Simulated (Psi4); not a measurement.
## Run report: RuH6 (charge −4), property calculation

- system: RuH6, charge −4
- method: TPSS/def2-TZVP, RKS, core potentials def2 (Psi4 1.11)

The geometry comes from this level: GFN2-xTB.

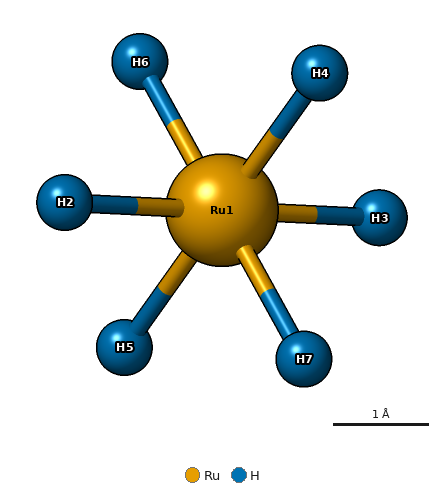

Fig. 1: The input geometry (ball-and-stick view, seen at a tilt; atoms are numbered from 1 in the order of the input). Sticks mark near contacts.

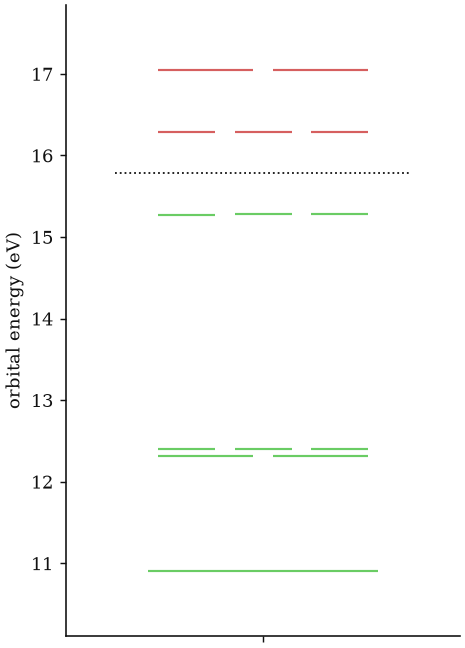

Fig. 2: Orbital energies near the frontier; the dotted line parts filled from empty levels, and levels within 0.02 eV of each other stand side by side. Highest filled 15.28 eV, lowest empty 16.28 eV, 1.00 eV apart.

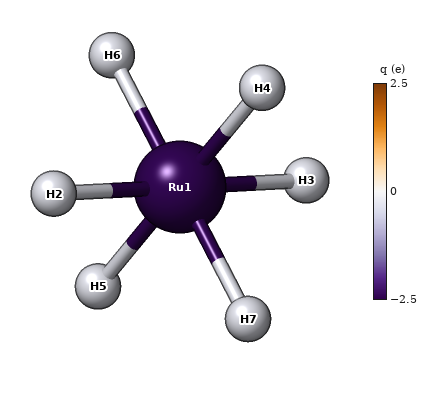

Fig. 3: Löwdin charges, as the colour of each atom (ball-and-stick view, seen at a tilt; atoms are numbered from 1 in the order of the input). By element: Ru −2.39 and H −0.27 e.

These pictures come from the run below.

## Input file (h6ru.inp)
```
memory 1.6 GB

molecule molecule1 {
  -4 1
  Ru    -0.000040     0.000290     0.000000
  H     -0.018330    -0.010580     2.131530
  H      0.020690     0.012090    -2.131490
  H      2.131450     0.005880     0.018620
  H     -2.131570    -0.008080    -0.019320
  H     -0.008040     2.131790     0.012090
  H      0.005850    -2.131380    -0.011420
  units angstrom
  symmetry c1
}

set {
  basis                def2-TZVP
  puream               true
  scf_type             direct
  dft_radial_points    99
  dft_spherical_points 590
  ints_tolerance       1e-12
  maxiter              60
}

result, w = energy('tpss', return_wfn=True)
oeprop(w, 'DIPOLE', 'QUADRUPOLE', 'MULLIKEN_CHARGES', 'LOWDIN_CHARGES', title='TPSS')
```

Launch command:
```bash
psi4 -n 1 h6ru.inp h6ru.out
```

## Output
```
Psi4 1.11 release

   => Loading Basis Set <=

    Name: DEF2-TZVP
    Role: ORBITAL
    Keyword: BASIS

    !!!  WARNING: ECP capability is in beta. Please check occupations closely.  !!!

         ---------------------------------------------------------
                                   SCF
                              RKS Reference
                        1 Threads,   1525 MiB Core
         ---------------------------------------------------------

  ==> Geometry <==

    Molecular point group: c1
    Full point group: C1

    Geometry (in Angstrom), charge = -4, multiplicity = 1:

       Center              X                  Y                   Z               Mass
    ------------   -----------------  -----------------  -----------------  -----------------
         RU          -0.000002707418     0.000018858566    -0.000000093359   101.904344100000
         H           -0.018292707418    -0.010851141434     2.131529906641     1.007825032230
         H            0.020727292582     0.011818858566    -2.131490093359     1.007825032230
         H            2.131487292582     0.005608858566     0.018619906641     1.007825032230
         H           -2.131532707418    -0.008351141434    -0.019320093359     1.007825032230
         H           -0.008002707418     2.131518858566     0.012089906641     1.007825032230
         H            0.005887292582    -2.131651141434    -0.011420093359     1.007825032230

  Running in c1 symmetry.

  Rotational constants: A =      0.92045  B =      0.92033  C =      0.92013 [cm^-1]
  Rotational constants: A =  27594.47399  B =  27590.87468  C =  27584.67086 [MHz]
  Nuclear repulsion =   26.310951684261166

  Charge       = -4
  Multiplicity = 1
  Electrons    = 26
  Nalpha       = 13
  Nbeta        = 13

  ==> Algorithm <==

  SCF Algorithm Type is DIRECT.
  DIIS enabled.
  MOM disabled.
  Fractional occupation disabled.
  Guess Type is SAD.
  Energy threshold   = 1.00e-06
  Density threshold  = 1.00e-06
  Integral threshold = 1.00e-12

  ==> Primary Basis <==

  Basis Set: DEF2-TZVP
    Blend: DEF2-TZVP
    Number of shells: 38
    Number of basis functions: 76
    Number of Cartesian functions: 82
    Spherical Harmonics?: true
    Max angular momentum: 3

  Core potential: DEF2-TZVP
    Number of shells: 4
    Number of ECP primitives: 14
    Number of ECP core electrons: 28
    Max angular momentum: 3

  ==> DFT Potential <==

   => LibXC <=

    Version 7.1.2

   => Composite Functional: TPSS <=

    TPSS Meta-GGA XC Functional

    Deriv               =              1
    GGA                 =           TRUE
    Meta                =           TRUE

    Exchange Hybrid     =          FALSE
    MP2 Hybrid          =          FALSE

   => Exchange Functionals <=

    1.0000   XC_MGGA_X_TPSS

   => Correlation Functionals <=

    1.0000   XC_MGGA_C_TPSS

   => LibXC Density Thresholds  <==

    XC_MGGA_C_TPSS:  1.00E-15
    XC_MGGA_X_TPSS:  1.00E-15

   => Molecular Quadrature <=

    Radial Scheme          =       TREUTLER
    Pruning Scheme         =           NONE
    Nuclear Scheme         =       TREUTLER

    Blocking Scheme        =         OCTREE
    BS radius alpha        =              1
    Pruning alpha          =              1
    Radial Points          =             99
    Spherical Points       =            590
    Total Points           =         395897
    Total Blocks           =           2856
    Max Points             =            256
    Max Functions          =             76
    Weights Tolerance      =       1.00E-15

   => Loading Basis Set <=

    Name: (DEF2-TZVP AUX)
    Role: JKFIT
    Keyword: DF_BASIS_SCF

  Starting with a DF guess...

  ==> Integral Setup <==

  DFHelper Memory: AOs need 0.018 GiB; user supplied 0.018 GiB.
  SCF_SUBTYPE=INCORE selected. In-core MEM_DF algorithm will be used.
  Using in-core AOs.

  ==> MemDFJK: Density-Fitted J/K Matrices <==

    J tasked:                   Yes
    K tasked:                    No
    wK tasked:                   No
    Memory [MiB]:                18
    Algorithm:                 Core
    Schwarz Cutoff:           1E-12
    Mask sparsity (%):       0.7271
    Fitting Condition:        1E-10

   => Auxiliary Basis Set <=

  Basis Set: (DEF2-TZVP AUX)
    Blend: DEF2-UNIVERSAL-JKFIT
    Number of shells: 85
    Number of basis functions: 363
    Number of Cartesian functions: 504
    Spherical Harmonics?: true
    Max angular momentum: 6

  Cached 50.0% of DFT collocation blocks in 0.916 [GiB].

  Minimum eigenvalue in the overlap matrix is 1.0494904809E-02.
  Reciprocal condition number of the overlap matrix is 2.2794585799E-03.
    Using symmetric orthogonalization.

  ==> Pre-Iterations <==

  SCF Guess: Superposition of Atomic Densities via on-the-fly atomic UHF (no occupation information).

   -------------------------
    Irrep   Nso     Nmo
   -------------------------
     A         76      76
   -------------------------
    Total      76      76
   -------------------------

  ==> Iterations <==

                           Total Energy        Delta E     RMS |[F,P]|

   @DF-RKS iter SAD:   -97.72587759296495   -9.77259e+01   0.00000e+00
   @DF-RKS iter   1:   -97.12459057248549    6.01287e-01   6.43828e-03 DIIS/ADIIS
   @DF-RKS iter   2:   -97.07189284169365    5.26977e-02   8.61440e-03 DIIS/ADIIS
   @DF-RKS iter   3:   -91.14559768503423    5.92630e+00   2.95260e-02 DIIS/ADIIS
   @DF-RKS iter   4:   -97.40338285853396   -6.25779e+00   2.97506e-03 DIIS/ADIIS
   @DF-RKS iter   5:   -97.40831433191588   -4.93147e-03   2.78458e-03 DIIS/ADIIS
   @DF-RKS iter   6:   -97.41817871803867   -9.86439e-03   1.91494e-03 DIIS/ADIIS
   @DF-RKS iter   7:   -97.42905081972413   -1.08721e-02   1.85058e-04 DIIS/ADIIS
   @DF-RKS iter   8:   -97.42917655753311   -1.25738e-04   7.50880e-05 DIIS
   @DF-RKS iter   9:   -97.42921139024281   -3.48327e-05   1.35844e-05 DIIS
   @DF-RKS iter  10:   -97.42921212120513   -7.30962e-07   3.52523e-06 DIIS
   @DF-RKS iter  11:   -97.42921218663017   -6.54250e-08   1.03578e-06 DIIS
   @DF-RKS iter  12:   -97.42921219157269   -4.94252e-09   2.06347e-07 DIIS

  DF guess converged.

  ==> DirectJK: Integral-Direct J/K Matrices <==

    J tasked:                  Yes
    K tasked:                   No
    wK tasked:                  No
    Integrals threads:           1
    Screening Type:           CSAM
    Screening Cutoff:        1E-12
    Incremental Fock:           No

   @RKS iter  13:   -97.42915609775045   -9.74292e+01   3.61813e-06 DIIS
   @RKS iter  14:   -97.42915611015147   -1.24010e-08   3.46800e-07 DIIS
  Energy and wave function converged.

  ==> Post-Iterations <==

   Electrons on quadrature grid:
      Ntotal   =   25.9999993085 ; deviation = -6.915e-07

    Orbital Energies [Eh]
    ---------------------

    Doubly Occupied:

       1A     -2.145014     2A     -1.015673     3A     -1.015668
       4A     -1.015660     5A      0.400751     6A      0.452790
       7A      0.452791     8A      0.455885     9A      0.455896
      10A      0.455915    11A      0.561379    12A      0.561382
      13A      0.561387

    Virtual:

      14A      0.598345    15A      0.598347    16A      0.598350
      17A      0.626465    18A      0.626466    19A      0.648326
      20A      0.781293    21A      0.834686    22A      0.834709
      23A      0.834724    24A      0.905210    25A      0.905211
      26A      1.034446    27A      1.034450    28A      1.034456
      29A      1.048332    30A      1.048411    31A      1.048457
      32A      1.052078    33A      1.371745    34A      1.371751
      35A      1.957108    36A      1.957118    37A      1.957124
      38A      2.145347    39A      2.145350    40A      2.145353
      41A      2.151336    42A      2.151337    43A      2.151337
      44A      2.280950    45A      2.289147    46A      2.289191
      47A      2.289216    48A      2.342493    49A      2.342529
      50A      2.342551    51A      2.369757    52A      2.369871
      53A      2.369941    54A      2.471671    55A      2.471691
      56A      2.583071    57A      2.588786    58A      2.588790
      59A      2.588791    60A      2.611356    61A      2.611379
      62A      2.611392    63A      2.680917    64A      2.680922
      65A      2.680934    66A      2.744094    67A      2.777909
      68A      2.777924    69A      3.286857    70A      3.286973
      71A      3.287040    72A      3.320396    73A      3.320404
      74A      3.367540    75A     28.761094    76A     97.377837

    Final Occupation by Irrep:
              A
    DOCC [    13 ]
    NA   [    13 ]
    NB   [    13 ]

  @RKS Final Energy:   -97.42915611015147

   => Energetics <=

    Nuclear Repulsion Energy =             26.3109516842611662
    One-Electron Energy =                -237.2201124532604410
    Two-Electron Energy =                 126.0844377942336223
    DFT Exchange-Correlation Energy =     -12.6044331353858219
    Empirical Dispersion Energy =           0.0000000000000000
    VV10 Nonlocal Energy =                  0.0000000000000000
    Total Energy =                        -97.4291561101514674

Computation Completed

Properties will be evaluated at   0.000000,   0.000000,   0.000000 [a0]

Properties computed using the SCF density matrix

 Multipole Moments:

 ------------------------------------------------------------------------------------
     Multipole            Electronic (a.u.)      Nuclear  (a.u.)        Total (a.u.)
 ------------------------------------------------------------------------------------

 L = 1.  Multiply by 2.5417464519 to convert [e a0] to [Debye]
 Dipole X            :         -0.0004358            0.0004355           -0.0000004
 Dipole Y            :          0.0038836           -0.0030332            0.0008504
 Dipole Z            :         -0.0000361            0.0000150           -0.0000211
 Magnitude           :                                                    0.0008507

 ------------------------------------------------------------------------------------

	total time  =         25 seconds =       0.42 minutes

Properties will be evaluated at   0.000000,   0.000000,   0.000000 [a0]

Properties computed using the TPSS density matrix

 Multipole Moments:

 ------------------------------------------------------------------------------------
     Multipole            Electronic (a.u.)      Nuclear  (a.u.)        Total (a.u.)
 ------------------------------------------------------------------------------------

 L = 1.  Multiply by 2.5417464519 to convert [e a0] to [Debye]
 Dipole X            :         -0.0004358            0.0004355           -0.0000004
 Dipole Y            :          0.0038836           -0.0030332            0.0008504
 Dipole Z            :         -0.0000361            0.0000150           -0.0000211
 Magnitude           :                                                    0.0008507

 L = 2.  Multiply by 1.3450342976 to convert [e a0^2] to [Debye ang]
 Quadrupole XX       :        -96.0405210           32.4521684          -63.5883526
 Quadrupole XY       :         -0.0029011            0.0021135           -0.0007876
 Quadrupole XZ       :          0.0117718           -0.0088061            0.0029658
 Quadrupole YY       :        -96.0414773           32.4526511          -63.5888261
 Quadrupole YZ       :         -0.0099507            0.0073492           -0.0026015
 Quadrupole ZZ       :        -96.0415299           32.4526455          -63.5888843
 Traceless XX        :          0.0006550           -0.0003199            0.0003351
 Traceless YY        :         -0.0003012            0.0001627           -0.0001385
 Traceless ZZ        :         -0.0003538            0.0001572           -0.0001966

 ------------------------------------------------------------------------------------
  Mulliken Charges: (a.u.)
   Center  Symbol    Alpha    Beta     Spin     Total
       1    RU     9.02830  9.02830  0.00000 -2.05660
       2     H     0.66195  0.66195  0.00000 -0.32391
       3     H     0.66195  0.66195  0.00000 -0.32390
       4     H     0.66193  0.66193  0.00000 -0.32386
       5     H     0.66196  0.66196  0.00000 -0.32393
       6     H     0.66199  0.66199  0.00000 -0.32398
       7     H     0.66191  0.66191  0.00000 -0.32382

   Total alpha = 13.00000, Total beta = 13.00000, Total charge = -4.00000

  Lowdin Charges: (a.u.)
   Center  Symbol    Alpha    Beta     Spin     Total
       1    RU     9.19648  9.19648  0.00000 -2.39297
       2     H     0.63392  0.63392  0.00000 -0.26785
       3     H     0.63392  0.63392  0.00000 -0.26784
       4     H     0.63391  0.63391  0.00000 -0.26782
       5     H     0.63392  0.63392  0.00000 -0.26785
       6     H     0.63392  0.63392  0.00000 -0.26783
       7     H     0.63392  0.63392  0.00000 -0.26785

  Total alpha = 13.00000, Total beta = 13.00000, Total charge = -4.00000

    Psi4 run time: 0:00:25.16
```

## Key numbers

| quantity | value |
| --- | --- |
| outcome | converged |
| total energy | −97.429156 hartree |
| basis functions | 76 |
| HOMO | 15.28 eV |
| LUMO | 16.28 eV |
| hardware | 1 thread of Intel Xeon (Granite Rapids), 16 GiB of memory available, shared host |
| wall time | 26 s |
| peak memory | 1.2 GiB |

## Remarks

The record of the run, not the program, notes: unbound anion. The run takes a singlet; with an open-shell metal another spin state may lie lower.
